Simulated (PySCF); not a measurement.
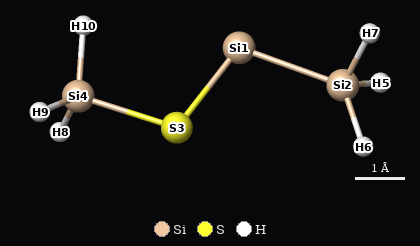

Figure 1. The structure as given in the input (ball-and-stick view, seen at a tilt; atoms are numbered from 1 in the order of the input).

**Si3H6S: geometry relaxation**

- system: Si3H6S, SMILES [SiH3][Si]S[SiH3]
- method: PBE0-D3(BJ)/def2-SVP geometry optimisation, gas phase (PySCF 2.14.0)

## The program's output
```
step   0  E = -1269.36271135  max force = 0.028806
step   1  E = -1269.36963315  max force = 0.006731
step   2  E = -1269.37048928  max force = 0.003401
step   3  E = -1269.37089997  max force = 0.001452
step   4  E = -1269.37099333  max force = 0.001469
step   5  E = -1269.37101431  max force = 0.000446
step   6  E = -1269.37101955  max force = 0.000139
optimisation converged
```

## Trajectory as extended XYZ (Å, eV, eV/Å), 7 frames, from step=0 to step=6
```
10
Properties=species:S:1:pos:R:3:forces:R:3 step=0 energy=-34541.11874
Si   -0.5966   -0.7361    0.4874    1.2133   0.0575  -0.3210
Si   -2.5801    0.4958    0.4286   -0.3232   0.3761  -0.1868
S     0.8121    0.6325   -0.4992   -0.6873  -0.2589   0.2991
Si    2.7064   -0.4536   -0.4830   -1.4812  -0.1007   0.2743
H    -3.5581   -0.4040   -0.2205   -0.2442  -0.3877  -0.1571
H    -2.8622    1.8310   -0.1349    0.2559   0.4042  -0.2677
H    -2.9954    0.5890    1.8398   -0.0994  -0.0852   0.5670
H     2.8850   -0.9884   -1.8238    0.3106  -0.2788  -0.6060
H     3.6920    0.5265   -0.1148    0.8676   0.5838   0.2035
H     2.5385   -1.5185    0.5218    0.1878  -0.3103   0.1946
10
Properties=species:S:1:pos:R:3:forces:R:3 step=1 energy=-34541.30709
Si   -0.5235   -0.7969    0.5040    0.1945   0.0888  -0.0882
Si   -2.5408    0.4601    0.4336   -0.2537   0.0076   0.0397
S     0.7005    0.6702   -0.4805   -0.0040  -0.1906   0.0889
Si    2.5962   -0.4071   -0.4771   -0.3461   0.0329   0.0321
H    -3.5368   -0.4389   -0.2321   -0.0782  -0.0439  -0.0278
H    -2.6671    1.8143   -0.1842    0.1720   0.0421  -0.0671
H    -2.9691    0.5718    1.8633   -0.0563   0.0088   0.1011
H     2.8338   -0.9570   -1.8335    0.0843  -0.0532  -0.1357
H     3.6487    0.5632   -0.1164    0.2480   0.1372   0.0407
H     2.4995   -1.5052    0.5242    0.0396  -0.0298   0.0164
10
Properties=species:S:1:pos:R:3:forces:R:3 step=2 energy=-34541.33039
Si   -0.5413   -0.8176    0.5420    0.1259   0.0035  -0.0385
Si   -2.5652    0.4543    0.4411   -0.1749  -0.0012   0.0578
S     0.6890    0.6402   -0.4394   -0.0014  -0.0692   0.0163
Si    2.6020   -0.4029   -0.4822   -0.0899   0.0418   0.0121
H    -3.5745   -0.4281   -0.2384    0.0052   0.0222   0.0093
H    -2.6068    1.8028   -0.2072    0.1037  -0.0112  -0.0216
H    -3.0224    0.6013    1.8654   -0.0109   0.0078  -0.0237
H     2.8396   -0.9357   -1.8546    0.0142   0.0123  -0.0034
H     3.6671    0.5788   -0.1308    0.0151  -0.0014  -0.0097
H     2.5540   -1.5187    0.5056    0.0132  -0.0046   0.0014
10
Properties=species:S:1:pos:R:3:forces:R:3 step=3 energy=-34541.34156
Si   -0.5606   -0.8747    0.5568    0.0182  -0.0456   0.0273
Si   -2.5708    0.4430    0.4516   -0.0376  -0.0349   0.0276
S     0.6518    0.5880   -0.4275   -0.0054   0.0613  -0.0213
Si    2.5905   -0.3934   -0.4823    0.0746   0.0019  -0.0207
H    -3.6084   -0.3921   -0.2441    0.0112   0.0348   0.0084
H    -2.4920    1.7796   -0.2188    0.0236  -0.0147   0.0037
H    -3.0461    0.6319    1.8653    0.0062   0.0119  -0.0451
H     2.8455   -0.9098   -1.8607   -0.0160   0.0176   0.0354
H     3.6370    0.6182   -0.1388   -0.0696  -0.0410  -0.0092
H     2.5946   -1.5162    0.5000   -0.0052   0.0087  -0.0061
10
Properties=species:S:1:pos:R:3:forces:R:3 step=4 energy=-34541.34410
Si   -0.5588   -0.8959    0.5974   -0.0131  -0.0335   0.0137
Si   -2.5653    0.4320    0.4545    0.0231  -0.0293   0.0239
S     0.6356    0.5767   -0.3948   -0.0152   0.0465  -0.0367
Si    2.5790   -0.3886   -0.4856    0.0755   0.0016   0.0000
H    -3.6085   -0.3845   -0.2515    0.0039   0.0170  -0.0023
H    -2.4245    1.7519   -0.2374   -0.0083  -0.0013   0.0033
H    -3.0636    0.6606    1.8521   -0.0043   0.0123  -0.0157
H     2.8229   -0.8823   -1.8731   -0.0188   0.0066   0.0184
H     3.6174    0.6281   -0.1420   -0.0340  -0.0210  -0.0007
H     2.6073   -1.5235    0.4819   -0.0088   0.0010  -0.0039
10
Properties=species:S:1:pos:R:3:forces:R:3 step=5 energy=-34541.34467
Si   -0.5613   -0.9132    0.5848   -0.0020   0.0000   0.0104
Si   -2.5604    0.4277    0.4586    0.0179  -0.0208  -0.0019
S     0.6245    0.5653   -0.4137   -0.0131   0.0191  -0.0034
Si    2.5767   -0.3857   -0.4851    0.0229  -0.0094  -0.0080
H    -3.6153   -0.3712   -0.2486   -0.0048   0.0053  -0.0035
H    -2.4045    1.7468   -0.2315   -0.0081   0.0041   0.0020
H    -3.0550    0.6634    1.8555   -0.0007   0.0048   0.0001
H     2.8315   -0.8815   -1.8687   -0.0021  -0.0009   0.0007
H     3.6016    0.6399   -0.1358   -0.0065  -0.0014   0.0050
H     2.6038   -1.5172    0.4860   -0.0035  -0.0007  -0.0014
10
Properties=species:S:1:pos:R:3:forces:R:3 step=6 energy=-34541.34481
Si   -0.5563   -0.9076    0.5915    0.0037   0.0058   0.0007
Si   -2.5588    0.4261    0.4589    0.0040  -0.0051   0.0006
S     0.6264    0.5711   -0.4117   -0.0071  -0.0037  -0.0016
Si    2.5768   -0.3858   -0.4867   -0.0012  -0.0019   0.0008
H    -3.6116   -0.3765   -0.2473   -0.0021   0.0002  -0.0021
H    -2.4097    1.7447   -0.2340   -0.0013   0.0022   0.0001
H    -3.0559    0.6655    1.8542   -0.0015   0.0009   0.0029
H     2.8288   -0.8787   -1.8715    0.0013   0.0003  -0.0034
H     3.6033    0.6358   -0.1328    0.0055   0.0028   0.0032
H     2.5986   -1.5203    0.4810   -0.0012  -0.0015  -0.0012
```

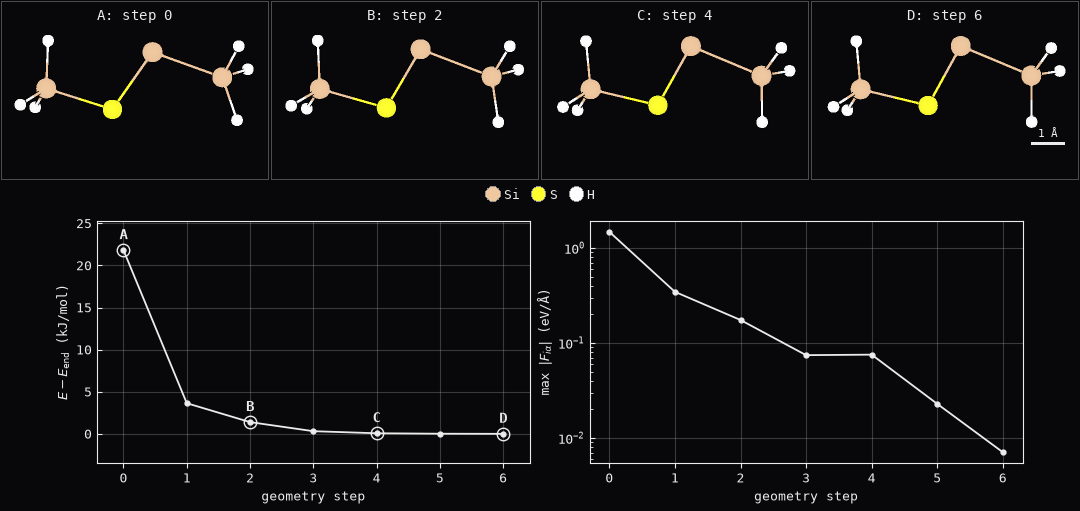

Figure 2. Frames of the relaxation (ball-and-stick view, seen at a tilt) above the curves, on which the letters mark them (steps are counted from 0).

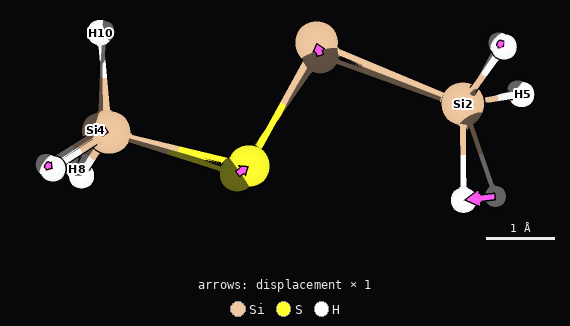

Figure 3. Start (faint) and end (solid) with the displacements as pink arrows, at true length (ball-and-stick view, seen at a tilt). The two geometries are laid on each other by the best rigid fit. Over 6 geometry steps the energy falls by 21.8 kJ/mol. Largest force component: 1.5 eV/Å at the start, 0.0071 eV/Å at the end. H6 moves most after the best rigid fit: 0.48 Å. By element the largest moves are H 0.48 Å, S 0.21 Å, Si 0.20 Å. Distances before and after: Si1–Si2 2.336 → 2.410 Å, Si1–S3 2.198 → 2.143 Å, Si4–H9 1.438 → 1.491 Å, Si4–H8 1.454 → 1.491 Å. Among the angles that change: Si1–Si2–H6 130.5° → 115.5°, Si2–Si1–S3 101.8° → 92.9°, H8–Si4–H9 113.7° → 109.3°. (Atoms are counted from 1 in the order of the input.)

The run was set up as follows.

## The input
```
{"job": {"xc": "PBE0", "basis": "def2-SVP", "d3": "d3bj", "grid": 2, "kind": "geom", "shake": 0.01}, "charge": 0, "multiplicity": 1}
Si    -0.596575    -0.736078     0.487443
Si    -2.580064     0.495825     0.428608
S      0.812061     0.632500    -0.499193
Si     2.706428    -0.453574    -0.483026
H     -3.558137    -0.403972    -0.220492
H     -2.862211     1.831019    -0.134877
H     -2.995433     0.589013     1.839781
H      2.884982    -0.988408    -1.823755
H      3.692003     0.526552    -0.114832
H      2.538498    -1.518458     0.521819
```

The first line tells a small driver script what to run in PySCF; the rest is the geometry in Å.

Launched with:
```bash
OMP_NUM_THREADS=1 python <driver script> task.json out
```

## Summary

| quantity | value |
| --- | --- |
| outcome | converged |
| total energy | −1269.371020 hartree |
| dipole moment | 1.32 D |
| point group | C1 |
| hardware | 1 CPU thread, shared host |
| wall time | 37 s |
| peak memory | 0.49 GiB |

Hardware used: one thread of Arm Neoverse V1. The machine was shared with other jobs.
